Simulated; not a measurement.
C$_{4}$H$_{7}$AlO$_{3}$ (SMILES [CH3][Al-]1([OH])[O]C=CC=[O+]1)

```yaml
atoms:
  - { symbol: C, position_ang: [-1.7575, 1.7114, -0.0917] }
  - { symbol: Al, position_ang: [-0.7469, 0.1756, 0.5429] }
  - { symbol: O, position_ang: [-1.1898, -0.7233, 1.9268] }
  - { symbol: O, position_ang: [1.0417, 0.5739, 0.7410] }
  - { symbol: C, position_ang: [2.0048, -0.0609, 0.2221] }
  - { symbol: C, position_ang: [1.8914, -1.0980, -0.6958] }
  - { symbol: C, position_ang: [0.6515, -1.5220, -1.1579] }
  - { symbol: O, position_ang: [-0.4686, -1.0567, -0.7989] }
  - { symbol: H, position_ang: [-1.3081, 2.1563, -0.9849] }
  - { symbol: H, position_ang: [-2.7861, 1.4407, -0.3502] }
  - { symbol: H, position_ang: [-1.8153, 2.4998, 0.6655] }
  - { symbol: H, position_ang: [-1.9499, -0.5185, 2.4651] }
  - { symbol: H, position_ang: [3.0062, 0.2589, 0.5283] }
  - { symbol: H, position_ang: [2.7868, -1.5681, -1.0761] }
  - { symbol: H, position_ang: [0.6178, -2.3200, -1.9068] }
```

Geometry: PBE0-D4/def2-TZVP.

All numbers below come from an electronic-structure code, RKS PBE0-D4/def2-TZVPP.

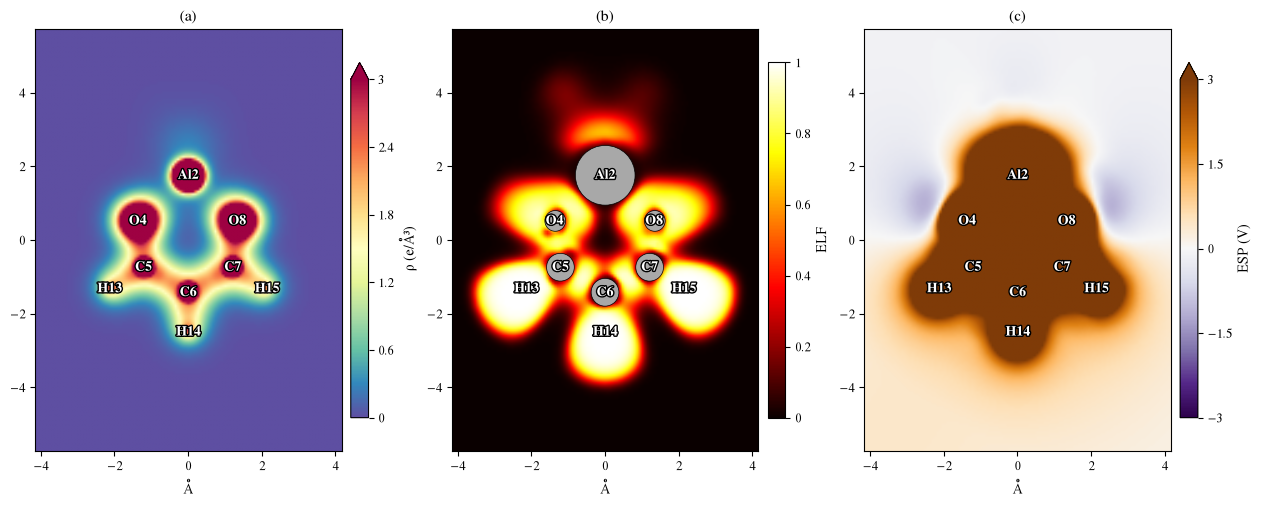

Figure 1. (a) electron density; (b) electron localisation function; (c) molecular electrostatic potential on the plane of atoms O4, C5 and H13. Grey discs cover the atomic cores in the ELF map.

Q: Interpret the plot.

A: The section cuts through Al, O, C and H sites. C–O (1.26 Å): ρ at the midpoint is about 2.9 e/Å³; the ELF peaks at about 0.85 between the atoms: a short, strongly polar bond. C–C (1.39 Å): the density is about 2.2 e/Å³ at the midpoint; the ELF peaks at about 0.95 between the atoms (a covalent bond). Al–O (1.84 Å): ρ is about 0.64 e/Å³ halfway; the ELF peaks at about 0.90 in the valence shell of O, 0.6 Å from its nucleus, and is about 0.55 at the midpoint. C–H (1.08 Å): the density is about 2 e/Å³ at the midpoint; the ELF climbs to about 1 towards the hydrogen, as it does in any bond to H: a covalent bond by its length. The ELF also peaks beside O4 and O8, away from the bonds: lone-pair regions. In this plane, outside the dense part of the molecule, the potential is most negative (−1.1 V) near O4 and O8.

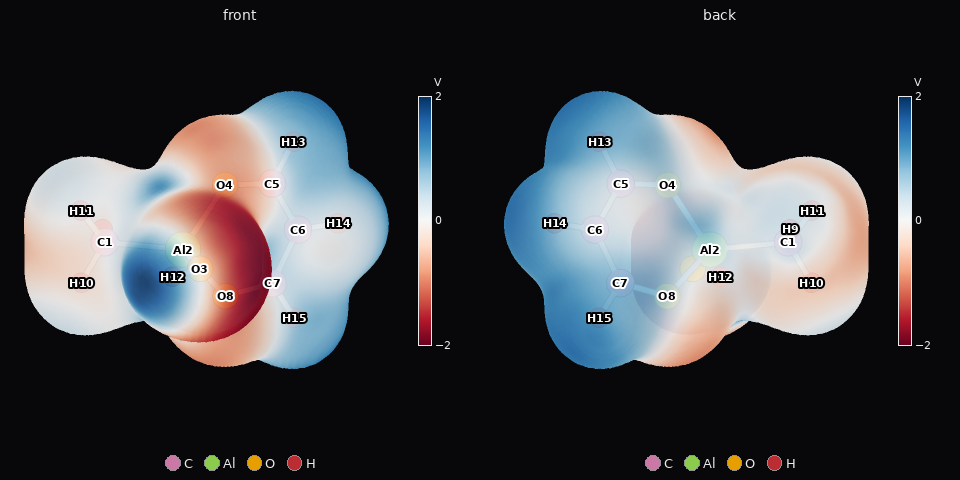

Figure 2. The molecular electrostatic potential painted on the density surface at 0.002 e/bohr³, seen from the front and from behind; red is negative and blue positive.

Q: Where is the surface potential most negative and most positive?

A: The most negative region (about −1.9 V) lies over O3, the most positive (about +1.7 V) over H12. O3 is a likely acceptor of a hydrogen bond.

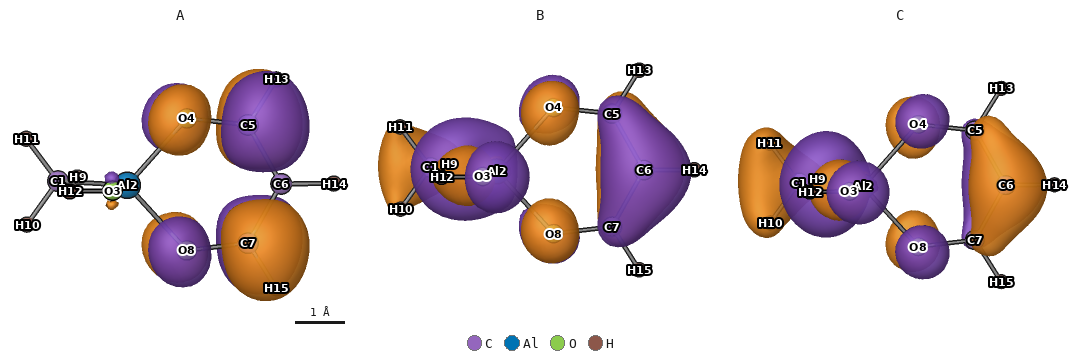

Figure 3. Three frontier orbitals at ±0.1 Å⁻³ᐟ² (orange and purple are the two phases), in no order.

Q: Order the three orbitals by energy and name them.

A: B is the HOMO−1 (−7.96 eV). It lies mainly on C6 (about 20 %), C1 (about 15 %), O3 (about 10 %), Al2 (about 10 %), O4 (about 10 %) and O8 (about 10 %). C is the HOMO (−7.51 eV). It lies mainly on C1 (about 25 %), C6 (about 15 %), O3 (about 10 %), Al2 (about 10 %), O4 (about 10 %) and O8 (about 10 %). A is the LUMO (−2.29 eV). It lies mainly on C7 (about 25 %), C5 (about 25 %), O4 (about 15 %), O8 (about 15 %) and C6 (about 10 %).

Q: What is the HOMO–LUMO gap?

A: 5.22 eV between the orbital energies.

Run time: the PBE0-D4/def2-TZVPP single point behind this (15 atoms in its input) took 13 s (wall time) on one NVIDIA H100 GPU, with 2 threads of AMD EPYC 7R13. Command: `dft run in.yaml --threads 2 --pin off --events-out ev --progress --plain --max-ram 32768MiB --backend cuda --devices 0, --max-vram 18GiB`. The host and GPU were shared with other jobs. The program was a development build.
